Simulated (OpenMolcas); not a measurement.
# SiH2S (SMILES [SiH]S): a chain of runs

Aim: the energy (UHF/STO-3G), then the energy (CASSCF(2,2)/STO-3G), then a single-point energy (CASPT2(2,2)/STO-3G), then a single-point energy (SC-NEVPT2(2,2)/STO-3G), then a single-point energy (MRCI(2,2)/STO-3G) of SiH2S. 

The calculation is run with OpenMolcas 26.06.

2 further runs of the same task are left out: 1 that didn't finish, 1 set aside as unsound or not needed.

## 1. Starting point

SiH2S: 4 atoms, total charge 0, spin state singlet. As SMILES, `[SiH]S`. The Si1–H3 distance was set to 3.813 Å, away from the relaxed value. At this shape a bond of the SMILES string is far longer than usual.

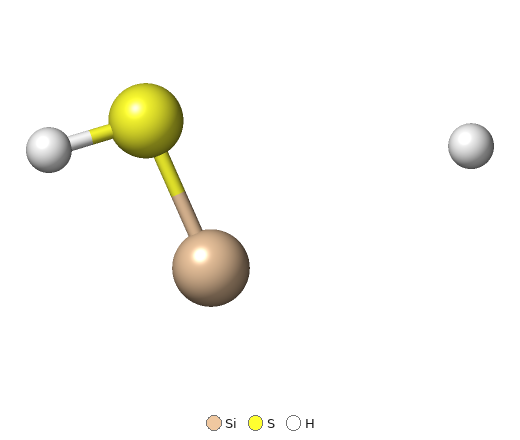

Viewed from a chosen angle; silicon light orange, sulfur yellow, hydrogen white.

## 2. A single-point energy at UHF/STO-3G (run 1)

Input file step1.inp:

```
* H2SSi Hartree-Fock

&gateway
  baslib = $CurrDir
  coord
  4
  angstrom
  Si      -2.183261      -0.899799      -1.069357
  S       -1.729961       1.133401      -1.437057
  H        1.017500      -1.190800       0.981400
  H       -2.810161       1.420601      -2.186657
  basis = STO-3G
  group = NoSym

&seward

&scf
  uhf
  scramble = 0.25
  prorbitals = 1 1
```

The basis set STO-3G is read from a file made from the Basis Set Exchange's data (not shown).

The run is started by

```
$ export MOLCAS_MEM=1860
$ pymolcas step1.inp > step1.log
```

What it wrote:

```text
--- Start Module: gateway ---
[...]
--- Stop Module: gateway /rc=_RC_ALL_IS_WELL_ ---
--- Start Module: seward ---
[...]
      Basis functions           20
--- Stop Module: seward /rc=_RC_ALL_IS_WELL_ ---
--- Start Module: scf ---
[...]
       Convergence after  24 Iterations
[...]
::    Total SCF energy                               -679.7586464402
[...]
      Total spin, S                                     0.6195230486
[...]
      Total electronic charge=   32.000000
      Total            charge=   -0.000000
[...]
      Dipole Moment (debye):
      Origin of the operator (angstrom)=   -1.9075    0.1823   -1.2439
                   X= -7.6335E-01               Y= -1.0305E+00               Z= -1.3894E-01           Total=  1.2900E+00
      Quadrupole Moment (debye*angstrom):
[...]
--- Stop Module: scf /rc=_RC_ALL_IS_WELL_ ---
[...]
```

It took 1.9 s on 1 thread of Arm Neoverse V1, shared host; peak memory 0.37 GiB.

## 3. The energy at CASSCF(2,2)/STO-3G (run 2)

Input file step2.inp:

```
&GATEWAY
 BasLib
 $CurrDir
 Coord
 4
 angstrom
 Si      -2.183261      -0.899799      -1.069357
 S       -1.729961       1.133401      -1.437057
 H        1.017500      -1.190800       0.981400
 H       -2.810161       1.420601      -2.186657
 Basis
 STO-3G
 Group
 NoSym

&SEWARD

&RASSCF
 FileOrb
 $CurrDir/step1.UnaOrb
 Spin
 1
 Nactel
 2 0 0
 Inactive
 15
 Ras2
 2
 OrbListing
 Nothing
 OrbAppear
 Compact
```

The basis set STO-3G is read from a file made from the Basis Set Exchange's data (not shown).

The run is started by

```
$ export MOLCAS_MEM=1860
$ pymolcas step2.inp > step2.log
```

What it wrote:

```text
--- Start Module: gateway ---
[...]
--- Stop Module: gateway /rc=_RC_ALL_IS_WELL_ ---
--- Start Module: seward ---
[...]
      Basis functions           20
--- Stop Module: seward /rc=_RC_ALL_IS_WELL_ ---
--- Start Module: rasscf ---
[...]
      Number of active orbitals                  2
[...]
      Spin quantum number                      0.0
[...]
      Active orbitals                            2
[...]
      Number of CSFs                             3
[...]
      Number of root(s) required                 1
[...]
      Convergence after  7 iterations
[...]
      printout of CI-coefficients larger than  0.05 for root  1
      energy=    -679.758097
      conf/sym  11     Coeff  Weight
             1  20  -0.73360 0.53817
             3  02   0.67958 0.46183
      Natural orbitals and occupation numbers for root  1
      sym 1:   1.076330   0.923670
      ************************************************************************************************************************
      *                                                    Final results                                                     *
[...]
::    RASSCF root number  1 Total energy:   -679.75809651
[...]
      Total electronic charge=   32.000000
      Total            charge=   -0.000000
[...]
      Dipole Moment (debye):
      Origin of the operator (angstrom)=   -1.9075    0.1823   -1.2439
                   X= -7.7431E-01               Y= -1.0491E+00               Z= -1.3981E-01           Total=  1.3114E+00
      Quadrupole Moment (debye*angstrom):
[...]
--- Stop Module: rasscf /rc=_RC_ALL_IS_WELL_ ---
[...]
```

Wall time 1.6 s (1 thread of Arm Neoverse V1, shared host); peak memory 0.37 GiB.

## 4. A single-point energy at CASPT2(2,2)/STO-3G (run 3)

Input file step3.inp:

```
* H2SSi CASPT2
&GATEWAY
BasLib=$CurrDir
Coord
4
angstrom
Si      -2.183261      -0.899799      -1.069357
S       -1.729961       1.133401      -1.437057
H        1.017500      -1.190800       0.981400
H       -2.810161       1.420601      -2.186657
Basis=STO-3G
Group=NoSym
&SEWARD
&RASSCF
FileOrb=$CurrDir/step2.RasOrb
Spin=1
Nactel=2 0 0
Inactive=15
Ras2=2
OrbListing=Nothing
OrbAppear=Compact
&CASPT2
Imaginary=0.1
Frozen=10
```

The basis set STO-3G is read from a file made from the Basis Set Exchange's data (not shown).

The run is started by

```
$ export MOLCAS_MEM=1860
$ pymolcas step3.inp > step3.log
```

What it wrote:

```text
--- Start Module: gateway ---
[...]
--- Stop Module: gateway /rc=_RC_ALL_IS_WELL_ ---
[...]
      Basis functions           20
[...]
--- Start Module: rasscf ---
[...]
      Number of active orbitals                  2
[...]
      Spin quantum number                      0.0
[...]
      Active orbitals                            2
[...]
      Number of CSFs                             3
[...]
      Number of root(s) required                 1
[...]
      Convergence after  4 iterations
[...]
      printout of CI-coefficients larger than  0.05 for root  1
      energy=    -679.758097
      conf/sym  11     Coeff  Weight
             1  20  -0.73360 0.53817
             3  02   0.67958 0.46183
      Natural orbitals and occupation numbers for root  1
      sym 1:   1.076330   0.923670
      ************************************************************************************************************************
      *                                                    Final results                                                     *
[...]
::    RASSCF root number  1 Total energy:   -679.75809651
[...]
      Total electronic charge=   32.000000
      Total            charge=   -0.000000
[...]
      Dipole Moment (debye):
      Origin of the operator (angstrom)=   -1.9075    0.1823   -1.2439
                   X= -7.7431E-01               Y= -1.0491E+00               Z= -1.3981E-01           Total=  1.3114E+00
      Quadrupole Moment (debye*angstrom):
[...]
--- Stop Module: rasscf /rc=_RC_ALL_IS_WELL_ ---
--- Start Module: caspt2 ---
[...]
 ###    WARNING: User changed nr of frozen orbitals.                         ###
 ###############################################################################
[...]
      E2 (Variational):          -0.0442769769
      Total energy:            -679.8023734867
[...]
      Reference weight:           0.97199
[...]
::    CASPT2 Root  1     Total energy:   -679.80237349
[...]
--- Stop Module: caspt2 /rc=_RC_ALL_IS_WELL_ ---
[...]
```

Wall time 1.6 s (1 thread of Arm Neoverse V1, shared host); peak memory 0.37 GiB.

## 5. The energy at SC-NEVPT2(2,2)/STO-3G (run 4)

Input file step4.input:

```
&GATEWAY
 BasLib=$CurrDir
 Coord
 4
 angstrom
 Si      -2.183261      -0.899799      -1.069357
 S       -1.729961       1.133401      -1.437057
 H        1.017500      -1.190800       0.981400
 H       -2.810161       1.420601      -2.186657
 Basis=STO-3G
 Group=NoSym

&SEWARD

&RASSCF
 FileOrb=$CurrDir/step2.RasOrb
 Spin=1
 Nactel=2 0 0
 Inactive=15
 Ras2=2
 OrbListing=Nothing
 OrbAppear=Compact

&CASPT2
 SC-NEVPT2
 Frozen=10
```

The basis set STO-3G is read from a file made from the Basis Set Exchange's data (not shown).

The run is started by

```
$ export MOLCAS_MEM=1860
$ pymolcas step4.input > step4.log
```

What it wrote:

```text
--- Start Module: gateway ---
[...]
--- Stop Module: gateway /rc=_RC_ALL_IS_WELL_ ---
[...]
      Basis functions           20
[...]
--- Start Module: rasscf ---
[...]
      Number of active orbitals                  2
[...]
      Spin quantum number                      0.0
[...]
      Active orbitals                            2
[...]
      Number of CSFs                             3
[...]
      Number of root(s) required                 1
[...]
      Convergence after  4 iterations
[...]
      printout of CI-coefficients larger than  0.05 for root  1
      energy=    -679.758097
      conf/sym  11     Coeff  Weight
             1  20  -0.73360 0.53817
             3  02   0.67958 0.46183
      Natural orbitals and occupation numbers for root  1
      sym 1:   1.076330   0.923670
      ************************************************************************************************************************
      *                                                    Final results                                                     *
[...]
::    RASSCF root number  1 Total energy:   -679.75809651
[...]
      Total electronic charge=   32.000000
      Total            charge=   -0.000000
[...]
      Dipole Moment (debye):
      Origin of the operator (angstrom)=   -1.9075    0.1823   -1.2439
                   X= -7.7431E-01               Y= -1.0491E+00               Z= -1.3981E-01           Total=  1.3114E+00
      Quadrupole Moment (debye*angstrom):
[...]
--- Stop Module: rasscf /rc=_RC_ALL_IS_WELL_ ---
--- Start Module: caspt2 ---
[...]
 ###    WARNING: User changed nr of frozen orbitals.                         ###
 ###############################################################################
[...]
      E2 (Variational):          -0.0442463509
[...]
      E2 (Variational):          -0.0442422965
      Total energy:            -679.8023388063
[...]
      Reference weight:           0.97165
[...]
::    SC-NEVPT2 Root  1     Total energy:   -679.80233881
[...]
--- Stop Module: caspt2 /rc=_RC_ALL_IS_WELL_ ---
[...]
```

It took 1.6 s on 1 thread of Arm Neoverse V1, shared host; peak memory 0.37 GiB.

## 6. The energy at MRCI(2,2)/STO-3G (run 5)

Input file step5.input:

```
>>> EXPORT MOLCAS_PRINT=2

&gateway
 baslib=$CurrDir
 coord
 4
 angstrom
 Si      -2.183261      -0.899799      -1.069357
 S       -1.729961       1.133401      -1.437057
 H        1.017500      -1.190800       0.981400
 H       -2.810161       1.420601      -2.186657
 basis=STO-3G
 group=NoSym

&seward

&rasscf
 fileorb=$CurrDir/step2.RasOrb
 spin=1
 nactel=2 0 0
 inactive=15
 ras2=2
 orblisting=Nothing
 orbappear=Compact

&motra
 lumorb
 frozen=10

&guga
 electrons=12
 spin=1
 inactive=5
 active=2
 ciall=1

&mrci
 sdci
```

The basis set STO-3G is read from a file made from the Basis Set Exchange's data (not shown).

The run is started by

```
$ export MOLCAS_MEM=1860
$ pymolcas step5.input > step5.log
```

What it wrote:

```text
--- Start Module: gateway ---
[...]
--- Stop Module: gateway /rc=_RC_ALL_IS_WELL_ ---
[...]
      Basis functions           20
[...]
      Number of active orbitals                  2
[...]
      Spin quantum number                      0.0
[...]
      Active orbitals                            2
[...]
      Number of CSFs                             3
[...]
      Number of root(s) required                 1
[...]
      Convergence after  4 iterations
[...]
      printout of CI-coefficients larger than  0.05 for root  1
      energy=    -679.758097
      conf/sym  11     Coeff  Weight
             1  20  -0.73360 0.53817
             3  02   0.67958 0.46183
      Natural orbitals and occupation numbers for root  1
      sym 1:   1.076330   0.923670
      ************************************************************************************************************************
      *                                                    Final results                                                     *
[...]
::    RASSCF root number  1 Total energy:   -679.75809651
[...]
      Dipole Moment (debye):
      Origin of the operator (angstrom)=   -1.9075    0.1823   -1.2439
                   X= -7.7431E-01               Y= -1.0491E+00               Z= -1.3981E-01           Total=  1.3114E+00
      Quadrupole Moment (debye*angstrom):
[...]
      *** WARNING: Default frozen orbitals is overwritten by user input.
      *** Default values:   7
[...]
--- Start Module: guga ---
[...]
--- Stop Module: guga /rc=_RC_ALL_IS_WELL_ ---
--- Start Module: mrci ---
[...]
       (But an ACPF correction will be computed)
       USE THE DEFAULT ACPF G-VALUE GFAC=  0.16666666666666666
[...]
                      CI ENERGY:  -679.81860546
[...]
                ACPF CORRECTION:    -0.00322334
[...]
      Total electronic charge=   32.000000
      Total            charge=   -0.000000
[...]
     ACPF CORRECTION:     -0.00322334
[...]
  CI State   1     Total energy:   -679.81860546     QDav:     -0.00390966     QACPF:     -0.00322334
[...]
--- Stop Module: mrci /rc=_RC_ALL_IS_WELL_ ---
[...]
```

Wall time 1.8 s (1 thread of Arm Neoverse V1, shared host); peak memory 0.37 GiB.

## 7. What came out

```
                                                    quantity          value
                             run 1, UHF/STO-3G: total energy  -679.75865 Eh
                            run 1, UHF/STO-3G: dipole moment         1.29 D
                              run 1, UHF/STO-3G: HOMO energy       -4.53 eV
                              run 1, UHF/STO-3G: LUMO energy        6.25 eV
                            run 1, UHF/STO-3G: HOMO–LUMO gap       10.79 eV
                                     run 1, UHF/STO-3G: ⟨S²⟩          1.003
                     run 2, CASSCF(2,2)/STO-3G: total energy  -679.75810 Eh
   run 2, CASSCF(2,2)/STO-3G: dipole moment (CASSCF density)         1.31 D
                     run 3, CASPT2(2,2)/STO-3G: total energy  -679.80237 Eh
   run 3, CASPT2(2,2)/STO-3G: dipole moment (CASSCF density)         1.31 D
                  run 4, SC-NEVPT2(2,2)/STO-3G: total energy  -679.80234 Eh
run 4, SC-NEVPT2(2,2)/STO-3G: dipole moment (CASSCF density)         1.31 D
                       run 5, MRCI(2,2)/STO-3G: total energy  -679.81861 Eh
     run 5, MRCI(2,2)/STO-3G: dipole moment (CASSCF density)         1.31 D
```

In words: ⟨S²⟩ (run 1, UHF/STO-3G) is 1.00 where a pure singlet has 0.00: the reference is spin-contaminated. Mulliken charges (run 3, CASPT2(2,2)/STO-3G) of the CASSCF density run from -0.15 on S2 to +0.22 on Si1. Mulliken charges (run 4, SC-NEVPT2(2,2)/STO-3G) of the CASSCF density run from -0.15 on S2 to +0.22 on Si1; they depend strongly on the basis. Mulliken charges (run 5, MRCI(2,2)/STO-3G) of the CASSCF density run from -0.15 on S2 to +0.22 on Si1; they depend strongly on the basis.
